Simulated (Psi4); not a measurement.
Single-point calculation of P$_{2}$H$_{4}$

System: P$_{2}$H$_{4}$.
Method: CCSD(T)/cc-pVDZ, RHF (Psi4 1.11).

The geometry comes from this level: PBE0-D4/def2-TZVP.

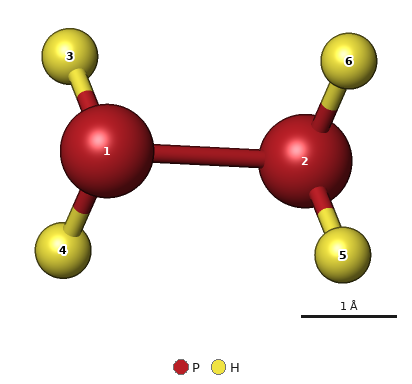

Fig. 1: The structure (ball-and-stick view, seen at a tilt; atoms are numbered from 1 in the order of the input). Bond lengths as drawn: H–P 1.42 Å and P–P 2.23 Å.

Input file (job.py)
```python
import psi4

psi4.set_memory('1600 MB')
psi4.set_num_threads(1)
psi4.core.set_output_file('output.dat', False)

geom = psi4.geometry("""
0 1
P      0.365100    -1.048800    -0.082300
P     -0.365200     1.049100     0.078100
H     -0.497000    -1.521600     0.945000
H     -0.572100    -1.392900    -1.094900
H      0.502800     1.524600    -0.942900
H      0.566400     1.389600     1.097000
units angstrom
symmetry c1
""")

options = {'basis': 'cc-pVDZ', 'scf_type': 'pk', 'num_frozen_docc': 10}
psi4.set_options(options)

energy_value = psi4.energy("ccsd(t)", molecule=geom)
print(f'ccsd(t) energy: {energy_value:.10f} Eh')
```

Machine: 1 thread of Intel Xeon (Granite Rapids), 192 GiB of memory available, shared host.

Command:
```bash
python job.py
```

Output
```
=> Loading Basis Set <=

    Name: CC-PVDZ
    Role: ORBITAL
    Keyword: BASIS

         ---------------------------------------------------------
                                   SCF
                              RHF Reference
                        1 Threads,   1525 MiB Core
         ---------------------------------------------------------

  ==> Geometry <==

    Molecular point group: c1
    Full point group: C1

    Geometry (in Angstrom), charge = 0, multiplicity = 1:

       Center              X                  Y                   Z               Mass
    ------------   -----------------  -----------------  -----------------  -----------------
         P            0.365145417507    -1.048936252521    -0.080392464712    30.973761998420
         P           -0.365154582493     1.048963747479     0.080007535288    30.973761998420
         H           -0.496954582493    -1.521736252521     0.946907535288     1.007825032230
         H           -0.572054582493    -1.393036252521    -1.092992464712     1.007825032230
         H            0.502845417507     1.524463747479    -0.940992464712     1.007825032230
         H            0.566445417507     1.389463747479     1.098907535288     1.007825032230

  Running in c1 symmetry.

  Rotational constants: A =      2.15258  B =      0.19476  C =      0.19342 [cm^-1]
  Rotational constants: A =  64532.86850  B =   5838.88252  C =   5798.62070 [MHz]
  Nuclear repulsion =   88.619053933149516

  Charge       = 0
  Multiplicity = 1
  Electrons    = 34
  Nalpha       = 17
  Nbeta        = 17

  ==> Algorithm <==

  SCF Algorithm Type is PK.
  DIIS enabled.
  MOM disabled.
  Fractional occupation disabled.
  Guess Type is SAD.
  Energy threshold   = 1.00e-08
  Density threshold  = 1.00e-08
  Integral threshold = 1.00e-12

  ==> Primary Basis <==

  Basis Set: CC-PVDZ
    Blend: CC-PVDZ
    Number of shells: 28
    Number of basis functions: 56
    Number of Cartesian functions: 58
    Spherical Harmonics?: true
    Max angular momentum: 2

  ==> Integral Setup <==

  Using in-core PK algorithm.
   Calculation information:
      Number of atoms:                   6
      Number of AO shells:              28
      Number of primitives:            120
      Number of atomic orbitals:        58
      Number of basis functions:        56

      Integral cutoff                 1.00e-12
      Number of threads:                 1

  Performing in-core PK
  Using 2548812 doubles for integral storage.
  We computed 82578 shell quartets total.
  Whereas there are 82621 unique shell quartets.

  ==> DiskJK: Disk-Based J/K Matrices <==

    J tasked:                  Yes
    K tasked:                  Yes
    wK tasked:                  No
    Memory [MiB]:             1144
    Schwarz Cutoff:          1E-12

  Minimum eigenvalue in the overlap matrix is 9.8546834353E-03.
  Reciprocal condition number of the overlap matrix is 2.4266757290E-03.
    Using symmetric orthogonalization.

  ==> Pre-Iterations <==

  SCF Guess: Superposition of Atomic Densities via on-the-fly atomic UHF (no occupation information).

   -------------------------
    Irrep   Nso     Nmo
   -------------------------
     A         56      56
   -------------------------
    Total      56      56
   -------------------------

  ==> Iterations <==

                        Total Energy        Delta E     RMS |[F,P]|

   @RHF iter SAD:  -683.34722445881539   -6.83347e+02   0.00000e+00
   @RHF iter   1:  -683.75524044166207   -4.08016e-01   3.11964e-03 ADIIS/DIIS
   @RHF iter   2:  -683.78939968907389   -3.41592e-02   8.96607e-04 ADIIS/DIIS
   @RHF iter   3:  -683.79261992093632   -3.22023e-03   2.83366e-04 ADIIS/DIIS
   @RHF iter   4:  -683.79306276358466   -4.42843e-04   5.68432e-05 DIIS
   @RHF iter   5:  -683.79307751458737   -1.47510e-05   1.32931e-05 DIIS
   @RHF iter   6:  -683.79307848778899   -9.73202e-07   2.57478e-06 DIIS
   @RHF iter   7:  -683.79307853175669   -4.39677e-08   5.20136e-07 DIIS
   @RHF iter   8:  -683.79307853352088   -1.76419e-09   1.01191e-07 DIIS
   @RHF iter   9:  -683.79307853359217   -7.12816e-11   1.86069e-08 DIIS
   @RHF iter  10:  -683.79307853359478   -2.61480e-12   2.63526e-09 DIIS
  Energy and wave function converged.

  ==> Post-Iterations <==

    Orbital Energies [Eh]
    ---------------------

    Doubly Occupied:

       1A    -79.955424     2A    -79.955418     3A     -7.497981
       4A     -7.497859     5A     -5.391442     6A     -5.391377
       7A     -5.391338     8A     -5.391162     9A     -5.389804
      10A     -5.389711    11A     -0.906954    12A     -0.778997
      13A     -0.550851    14A     -0.494849    15A     -0.456040
      16A     -0.448364    17A     -0.340046

    Virtual:

      18A      0.134613    19A      0.148528    20A      0.156193
      21A      0.173414    22A      0.206679    23A      0.422361
      24A      0.426429    25A      0.491904    26A      0.506806
      27A      0.539317    28A      0.565400    29A      0.592974
      30A      0.604458    31A      0.633767    32A      0.668263
      33A      0.692053    34A      0.725020    35A      0.755494
      36A      0.796697    37A      0.836666    38A      0.877329
      39A      0.908869    40A      1.021287    41A      1.068625
      42A      1.158450    43A      1.205320    44A      1.237212
      45A      1.599534    46A      1.615008    47A      1.645820
      48A      1.655956    49A      1.740720    50A      1.823414
      51A      1.860438    52A      1.866516    53A      2.283634
      54A      2.289851    55A      2.299113    56A      2.309913

    Final Occupation by Irrep:
              A
    DOCC [    17 ]
    NA   [    17 ]
    NB   [    17 ]

  @RHF Final Energy:  -683.79307853359478

   => Energetics <=

    Nuclear Repulsion Energy =             88.6190539331495160
    One-Electron Energy =               -1122.3690304548936183
    Two-Electron Energy =                 349.9568979881494215
    Total Energy =                       -683.7930785335947803

Computation Completed

Properties will be evaluated at   0.000000,   0.000000,   0.000000 [a0]

Properties computed using the SCF density matrix

 Multipole Moments:

 ------------------------------------------------------------------------------------
     Multipole            Electronic (a.u.)      Nuclear  (a.u.)        Total (a.u.)
 ------------------------------------------------------------------------------------

 L = 1.  Multiply by 2.5417464519 to convert [e a0] to [Debye]
 Dipole X            :         -0.0001925            0.0002725            0.0000800
 Dipole Y            :          0.0007666           -0.0008175           -0.0000508
 Dipole Z            :         -0.0100870            0.0114446            0.0013575
 Magnitude           :                                                    0.0013608

 ------------------------------------------------------------------------------------

	total time  =          2 seconds =       0.03 minutes
 MINTS: Wrapper to libmints.

   Calculation information:
      Number of threads:                 1
      Number of atoms:                   6
      Number of AO shells:              28
      Number of SO shells:              28
      Number of primitives:            120
      Number of atomic orbitals:        58
      Number of basis functions:        56

      Number of irreps:                  1
      Integral cutoff                 1.00e-12
      Number of functions per irrep: [  56 ]

 OEINTS: Overlap, kinetic, potential, dipole, and quadrupole integrals
         stored in file 35.

      Computing two-electron integrals...done
      Computed 1246688 non-zero two-electron integrals.
        Stored in file 33.

	Wfn Parameters:
	--------------------
	Wavefunction         = CCSD_T
	Number of irreps     = 1
	Number of MOs        = 56
	Number of active MOs = 46
	AO-Basis             = NONE
	Semicanonical        = false
	Reference            = RHF
	Print Level          = 1

	IRREP	# MOs	# FZDC	# DOCC	# SOCC	# VIRT	# FZVR
	-----	-----	------	------	------	------	------
	 A	   56	    10	    7	    0	    39	    0
	Transforming integrals...
	IWL integrals will be deleted.
	(OO|OO)...
	Presorting SO-basis two-electron integrals.
	Sorting File: SO Ints (nn|nn) nbuckets = 1
	Constructing frozen core operators
	Starting first half-transformation.
	Sorting half-transformed integrals.
	First half integral transformation complete.
	Starting second half-transformation.
	Two-electron integral transformation complete.
	(OO|OV)...
	Starting second half-transformation.
	Two-electron integral transformation complete.
	(OO|VV)...
	Starting second half-transformation.
	Two-electron integral transformation complete.
	(OV|OO)...
	Starting first half-transformation.
	Sorting half-transformed integrals.
	First half integral transformation complete.
	Starting second half-transformation.
	Two-electron integral transformation complete.
	(OV|OV)...
	Starting second half-transformation.
	Two-electron integral transformation complete.
	(OV|VV)...
	Starting second half-transformation.
	Two-electron integral transformation complete.
	(VV|OO)...
	Starting first half-transformation.
	Sorting half-transformed integrals.
	First half integral transformation complete.
	Starting second half-transformation.
	Two-electron integral transformation complete.
	(VV|OV)...
	Starting second half-transformation.
	Two-electron integral transformation complete.
	(VV|VV)...
	Starting second half-transformation.
	Two-electron integral transformation complete.
	Frozen core energy     =   -738.91023419602038

	Size of irrep 0 of <ab|cd> integrals:      2.313 (MW) /     18.508 (MB)
	Total:                                     2.313 (MW) /     18.508 (MB)

	Size of irrep 0 of <ia|bc> integrals:      0.415 (MW) /      3.322 (MB)
	Total:                                     0.415 (MW) /      3.322 (MB)

	Size of irrep 0 of tijab amplitudes:       0.075 (MW) /      0.596 (MB)
	Total:                                     0.075 (MW) /      0.596 (MB)

	Nuclear Rep. energy          =     88.61905393314952
	SCF energy                   =   -683.79307853359478
	One-electron energy          =    -59.05159432614105
	Two-electron energy          =     25.54969605541799
	Reference energy             =   -683.79307853359387

	total time  =          0 seconds =       0.00 minutes
            **************************
            *                        *
            *        CCENERGY        *
            *                        *
            **************************

    Nuclear Rep. energy (wfn)     =   88.619053933149516
    SCF energy          (wfn)     = -683.793078533594780
    Reference energy    (file100) = -683.793078533593871

    Input parameters:
    -----------------
    Wave function   =     CCSD_T
    Reference wfn   =     RHF
    Brueckner       =     No
    Memory (Mbytes) =     1600.0
    Maxiter         =     50
    R_Convergence   =     1.0e-07
    E_Convergence   =     1.0e-06
    Restart         =     Yes
    DIIS            =     Yes
    AO Basis        =     NONE
    ABCD            =     NEW
    Cache Level     =     2
    Cache Type      =     LOW
    Print Level     =     1
    Num. of threads =     1
    # Amps to Print =     10
    Print MP2 Amps? =     No
    Analyze T2 Amps =     No
    Print Pair Ener =     No
    Local CC        =     No
    SCS-MP2         =     False
    SCSN-MP2        =     False
    SCS-CCSD        =     False

MP2 correlation energy -0.2513859158615839
                Solving CC Amplitude Equations
                ------------------------------
  Iter             Energy              RMS        T1Diag      D1Diag    New D1Diag    D2Diag
  ----     ---------------------    ---------   ----------  ----------  ----------   --------
     0        -0.251385915861584    0.000e+00    0.000000    0.000000    0.000000    0.137786
     1        -0.283792941997067    6.679e-02    0.007470    0.015145    0.015145    0.158934
     2        -0.295737977897231    2.349e-02    0.010378    0.021070    0.021070    0.171892
     3        -0.296364804897737    5.804e-03    0.011405    0.023287    0.023287    0.174064
     4        -0.296414207830433    2.139e-03    0.011781    0.024159    0.024159    0.174992
     5        -0.296408668993475    6.905e-04    0.011918    0.024533    0.024533    0.175125
     6        -0.296404526930576    2.247e-04    0.011962    0.024659    0.024659    0.175151
     7        -0.296406498691455    6.876e-05    0.011971    0.024693    0.024693    0.175163
     8        -0.296406366901411    1.935e-05    0.011972    0.024700    0.024700    0.175165
     9        -0.296406055455901    5.301e-06    0.011972    0.024701    0.024701    0.175166
    10        -0.296406095586184    1.692e-06    0.011972    0.024701    0.024701    0.175166
    11        -0.296406126340389    4.860e-07    0.011972    0.024701    0.024701    0.175166
    12        -0.296406145078641    1.385e-07    0.011972    0.024701    0.024701    0.175166
    13        -0.296406145645656    3.792e-08    0.011972    0.024701    0.024701    0.175166

    Iterations converged.

    Largest TIA Amplitudes:
              2   3         0.0165883179
              5   0        -0.0158988430
              6   1        -0.0137439920
              4  22         0.0114977321
              4   6         0.0108222711
              3   2         0.0108197498
              4   1        -0.0098130291
              5  14         0.0085143098
              6  19        -0.0083696934
              3  24        -0.0079495767

    Largest TIjAb Amplitudes:
      6   6   0   0        -0.0641879077
      4   4   0   0        -0.0386938717
      5   5   2   2        -0.0337244861
      4   6   0   0        -0.0302799707
      6   4   0   0        -0.0302799707
      3   3   3   3        -0.0299049168
      6   6   2   2        -0.0274959293
      2   2   3   3        -0.0266053827
      4   4   3   3        -0.0261342218
      5   5   3   3        -0.0234280532

    SCF energy       (wfn)                    = -683.793078533594780
    Reference energy (file100)                = -683.793078533593871

    Opposite-spin MP2 correlation energy      =   -0.202211665063547
    Same-spin MP2 correlation energy          =   -0.049174250798037
    Singles MP2 correlation energy            =   -0.000000000000000
    MP2 correlation energy                    =   -0.251385915861584
      * MP2 total energy                      = -684.044464449455404

    Opposite-spin CCSD correlation energy     =   -0.247423941131572
    Same-spin CCSD correlation energy         =   -0.048982204514085
    Singles CCSD correlation energy           =    0.000000000000000
    CCSD correlation energy                   =   -0.296406145645656
      * CCSD total energy                     = -684.089484679239490

            **************************
            *                        *
            *        CCTRIPLES       *
            *                        *
            **************************

    Wave function   =    CCSD_T
    Reference wfn   =      RHF

    Nuclear Rep. energy (wfn)                =   88.619053933149516
    SCF energy          (wfn)                = -683.793078533594780
    Reference energy    (file100)            = -683.793078533593871
    CCSD energy         (file100)            =   -0.296406145645656
    Total CCSD energy   (file100)            = -684.089484679239490

    Number of ijk index combinations:               84
    Approx. words needed per explicit thread:          237276
    Number of threads for explicit ijk threading:    1

    MKL num_threads set to 1 for explicit threading.

    (T) energy                                =   -0.008643478979394
      * CCSD(T) total energy                  = -684.098128158218969
```

Standard output
```
ccsd(t) energy: -684.0981281582 Eh
```

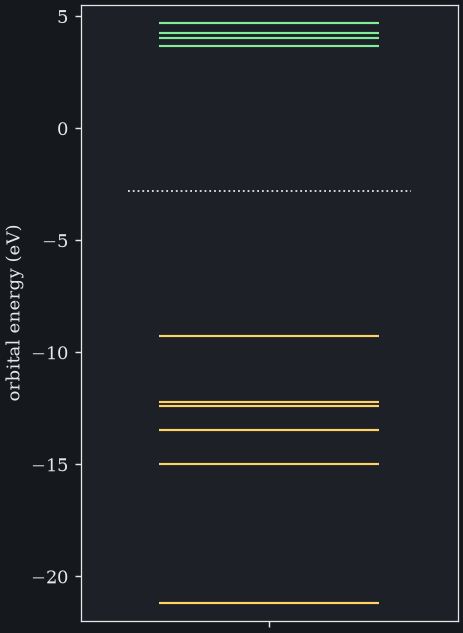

Fig. 2: Orbital energies near the frontier (SCF reference); the dotted line parts filled from empty levels, and levels within 0.02 eV of each other stand side by side. Highest filled −9.25 eV, lowest empty 3.66 eV, 12.91 eV apart.

Key numbers

```tsv
quantity	value
outcome	converged
total energy	−684.098128 hartree
SCF energy	−683.793079 hartree
MP2 energy	−684.044464 hartree
CCSD energy	−684.089485 hartree
correlation energy	−0.305050 hartree
(T) correction	−0.008643 hartree
basis functions	56
T1 diagnostic	0.012
HOMO of the SCF reference	−9.25 eV
LUMO of the SCF reference	3.66 eV
wall time	5.7 s
peak memory	0.28 GiB
```
